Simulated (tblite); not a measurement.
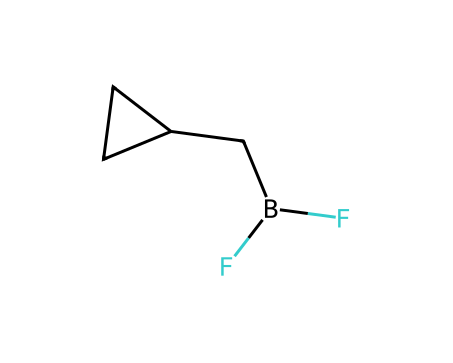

The picture comes from a calculation with tblite.

Write the SMILES.

FB(F)CC1CC1

What is the molecular formula?

C4H7BF2.

An optimisation with GFN2-xTB gave a structure of which point group?

C1. Other conformers may differ.

Timing: the GFN2-xTB harmonic vibrations run behind this (14 atoms in its input) took 0.52 s (wall time) on one thread of Arm Neoverse N1, with a peak memory of 0.18 GiB. The host was shared, so the time is rough.
